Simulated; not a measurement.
# Na3SmF: the cost of one run

Computed with an electronic-structure code (DFT PBE, scalar-relativistic, plane waves, PAW; 4f electrons in the core of a trivalent norm-conserving potential, unless a step's input says otherwise).

### 1 The structure to begin with

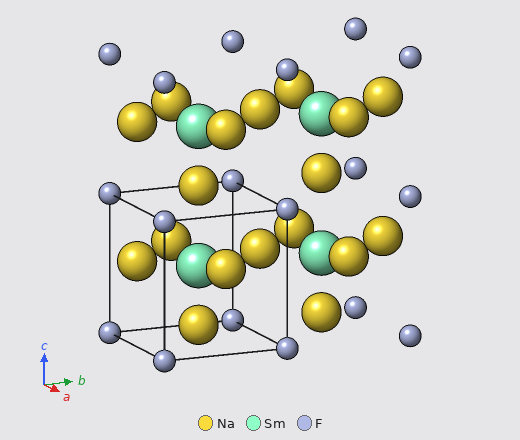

The starting structure, seen slightly off an axis (sodium yellow, samarium green, fluorine light blue). 1×2×2 cells are drawn. Atoms on the faces are drawn again on the opposite ones.

Coordinates:

```cif
data_structure
_symmetry_space_group_name_H-M 'P4mm'
_symmetry_Int_Tables_number 99
_cell_length_a 4.3500
_cell_length_b 4.3500
_cell_length_c 4.6297
_cell_angle_alpha 90.000
_cell_angle_beta 90.000
_cell_angle_gamma 90.000
_cell_volume 87.61
loop_
_atom_site_label
_atom_site_type_symbol
_atom_site_symmetry_multiplicity
_atom_site_Wyckoff_symbol
_atom_site_fract_x
_atom_site_fract_y
_atom_site_fract_z
_atom_site_occupancy
Na1 Na 1 b 0.50000 0.50000 0.11300 1
Na2 Na 2 c 0.50000 0.00000 0.61500 1
Sm1 Sm 1 b 0.50000 0.50000 0.53820 1
F1 F 1 a 0.00000 0.00000 0.00000 1
```

Recipe of the guess: species swapped into a database cell of TiPbO3 (P4mm, No. 99), with Sm on the Ti sites, F on the Pb sites and Na on the O sites. The dimensions are guesses.

### 2 The guess as it stands, on a coarse mesh

input.yaml

```yaml
crystal:
  lattice:
    - [4.35003168, 0.0, 0.0]
    - [0.0, 4.35003168, 0.0]
    - [0.0, 0.0, 4.62971801]
  atoms:
    - { symbol: Na, position: [0.5, 0.5, 0.113] }
    - { symbol: Na, position: [0.5, 0.0, 0.61500001] }
    - { symbol: Na, position: [0.0, 0.5, 0.61500001] }
    - { symbol: Sm, position: [0.5, 0.5, 0.53820002] }
    - { symbol: F, position: [0.0, 0.0, 0.0] }
basis:
  ecutwfc: 690
kpoints:
  mp_grid: { grid: [4, 4, 4] }
hamiltonian:
  xc: pbe
  pseudopotentials:
    kind: paw
    paw: { Sm: "pseudopotentials/pbe/nc/lanthanide_3plus/Sm.nc.paw" }
scf:
  occupations: { method: gaussian, width: 0.1 }
  lower_state_search: "off"
output:
  forces: true
  stress: true
  eigenvalues: true
```

Run with:

```sh
$ dft run input.yaml --threads 1 --pin off --max-ram 2560MiB --backend cpu --events-out ev --progress --plain --runs-dir out
```

Q: Estimate wall time and peak memory on 1 thread of Arm Neoverse V2, shared host.

About 9.3 s, with a peak of 0.34 GiB.
